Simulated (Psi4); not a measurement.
# C2HFN+ (SMILES Fc1[cH+]n1): HF/6-31+G(d,p) (spherical functions, sweep point 5)

Aim: the vertical ionisation energy of C2HFN+ at HF/6-31+G** (spherical functions, sweep point 5), from 2 runs. 

Program for the calculation: Psi4 1.11.

**1. The system as given**

C2HFN+: 5 atoms, total charge +1, spin state singlet. SMILES: `Fc1[cH+]n1`. The coordinates come from a GFN2-xTB relaxation.

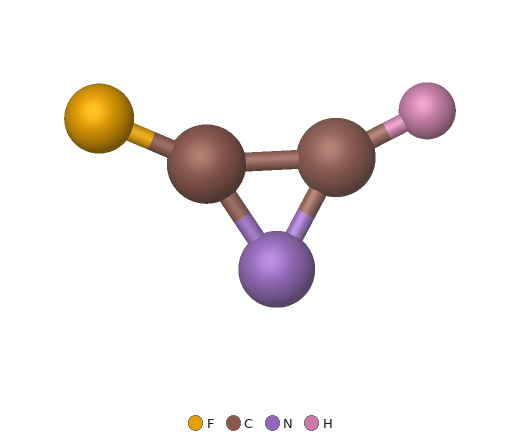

Viewed from a chosen angle; fluorine amber, carbon brown, nitrogen purple, hydrogen pink.

**2. The energy at HF/6-31+G(d,p) (spherical functions, sweep point 5)**

job.in reads:

```
memory 1600 mb

molecule geom {
  1 1
  F      0.149560    -1.546570     1.034770
  C     -0.050600    -0.614570     0.246480
  C      0.095300     0.673310    -0.210680
  N     -0.656780    -0.204000    -0.874210
  H      0.462520     1.691830    -0.196360
  units angstrom
  symmetry c1
}

set globals {
  puream true
  scf_type pk
}

e, wfn = energy('hf/6-31+G**', return_wfn=True)
```

Command:

```
$ psi4 job.in job.out -n 1
```

job.out:

```text
[...]
  Running in c1 symmetry.
[...]
  Nuclear repulsion =  102.200524174314381
[...]
  Multiplicity = 1
[...]
  Nalpha       = 14
  Nbeta        = 14
[...]
    Number of basis functions: 77
[...]
   @RHF iter   1:  -229.72618264928479   -7.50989e-02   4.84969e-03 ADIIS/DIIS
[...]
   @RHF iter   9:  -229.79899615979912   -4.52269e-08   9.87958e-07 DIIS
[...]
    Orbital Energies [Eh]
    ---------------------
    Doubly Occupied:
       1A    -26.675173     2A    -15.967999     3A    -11.745453
       4A    -11.660590     5A     -2.013089     6A     -1.710493
       7A     -1.188741     8A     -1.166176     9A     -1.061528
      10A     -1.042784    11A     -1.022570    12A     -0.909061
      13A     -0.838592    14A     -0.764202
[...]
  @RHF Final Energy:  -229.79899615979912
   => Energetics <=
    Nuclear Repulsion Energy =            102.2005241743143813
    One-Electron Energy =                -508.4660519619036450
    Two-Electron Energy =                 176.4665316277901184
    Total Energy =                       -229.7989961597991169
[...]
 Multipole Moments:
 ------------------------------------------------------------------------------------
     Multipole            Electronic (a.u.)      Nuclear  (a.u.)        Total (a.u.)
 ------------------------------------------------------------------------------------
 L = 1.  Multiply by 2.5417464519 to convert [e a0] to [Debye]
 Dipole X            :          0.1819057            0.2936069            0.4755126
 Dipole Y            :         -1.5553742            3.0410754            1.4857012
 Dipole Z            :          1.0873489           -1.1565381           -0.0691892
 Magnitude           :                                                    1.5614760
[...]
```

Wall time 1.8 s (1 thread of Intel Xeon Platinum 8488C (Sapphire Rapids), shared host); peak memory 0.25 GiB.

**3. Doublet [C2HFN]2+**

calc.inp reads:

```
memory 1600 mb

molecule system {
  2 2
  F      0.149560    -1.546570     1.034770
  C     -0.050600    -0.614570     0.246480
  C      0.095300     0.673310    -0.210680
  N     -0.656780    -0.204000    -0.874210
  H      0.462520     1.691830    -0.196360
  symmetry c1
}

set reference uhf
set puream true
set scf_type pk
set maxiter 150

e_tot, wfn = energy('hf/6-31+G**', return_wfn=True)
print_variables()
```

Command:

```
$ psi4 -i calc.inp -o calc.out -n 1
```

calc.out:

```text
[...]
  Running in c1 symmetry.
[...]
  Nuclear repulsion =  102.200524174314381
[...]
  Multiplicity = 2
[...]
  Nalpha       = 14
  Nbeta        = 13
[...]
    Number of basis functions: 77
[...]
   @UHF iter   1:  -228.95432416901747    6.96760e-01   6.16013e-03 ADIIS/DIIS
[...]
   @UHF iter  16:  -229.09765297496682   -3.14836e-08   4.08215e-07 DIIS
[...]
   @S^2 Observed:                8.125788127E-01
[...]
    Orbital Energies [Eh]
    ---------------------
    Alpha Occupied:
       1A    -26.967740     2A    -16.395116     3A    -12.109870
       4A    -12.016264     5A     -2.293921     6A     -2.087070
       7A     -1.547071     8A     -1.481495     9A     -1.409233
      10A     -1.329728    11A     -1.321390    12A     -1.268010
      13A     -1.197855    14A     -1.156683
    Alpha Virtual:
      15A     -0.529854    16A     -0.421575    17A     -0.333367
      18A     -0.278470    19A     -0.270019    20A     -0.237784
      21A     -0.231124    22A     -0.215581    23A     -0.204958
      24A     -0.164798    25A     -0.164263    26A     -0.144240
[...]
  @UHF Final Energy:  -229.09765297496682
   => Energetics <=
    Nuclear Repulsion Energy =            102.2005241743143813
    One-Electron Energy =                -499.0074632946677866
    Two-Electron Energy =                 167.7092861453865567
    Total Energy =                       -229.0976529749668202
  UHF NO Occupations:
  HONO-2 :   12  A 1.9961534
  HONO-1 :   13  A 1.9734846
[...]
 Multipole Moments:
 ------------------------------------------------------------------------------------
     Multipole            Electronic (a.u.)      Nuclear  (a.u.)        Total (a.u.)
 ------------------------------------------------------------------------------------
 L = 1.  Multiply by 2.5417464519 to convert [e a0] to [Debye]
 Dipole X            :         -0.1809119            0.2936069            0.1126950
 Dipole Y            :         -0.8233651            3.0410754            2.2177102
 Dipole Z            :          0.1613448           -1.1565381           -0.9951933
 Magnitude           :                                                    2.4333821
[...]
```

Run time: 2 s. Hardware: 1 thread of Intel Xeon Platinum 8488C (Sapphire Rapids), shared host; peak memory 0.26 GiB.

**4. What came out**

Level: HF/6-31+G** (spherical functions, sweep point 5).

```
                                             quantity          value
                         singlet C2HFN+: total energy  -229.79900 Eh
                          singlet C2HFN+: HOMO energy      -20.80 eV
                          singlet C2HFN+: LUMO energy       -4.98 eV
                        singlet C2HFN+: HOMO–LUMO gap       15.81 eV
                      doublet [C2HFN]2+: total energy  -229.09765 Eh
doublet [C2HFN]2+: HOMO energy (highest over α and β)      -31.46 eV
 doublet [C2HFN]2+: LUMO energy (lowest over α and β)      -17.17 eV
                              doublet [C2HFN]2+: ⟨S²⟩          0.813
 vertical ionisation energy (to the doublet dication)      19.085 eV
```

Removing an electron at fixed nuclei costs 19.08 eV (440 kcal/mol). −ε(HOMO) before ionisation, 20.80 eV, is 1.71 eV above this ionisation energy.
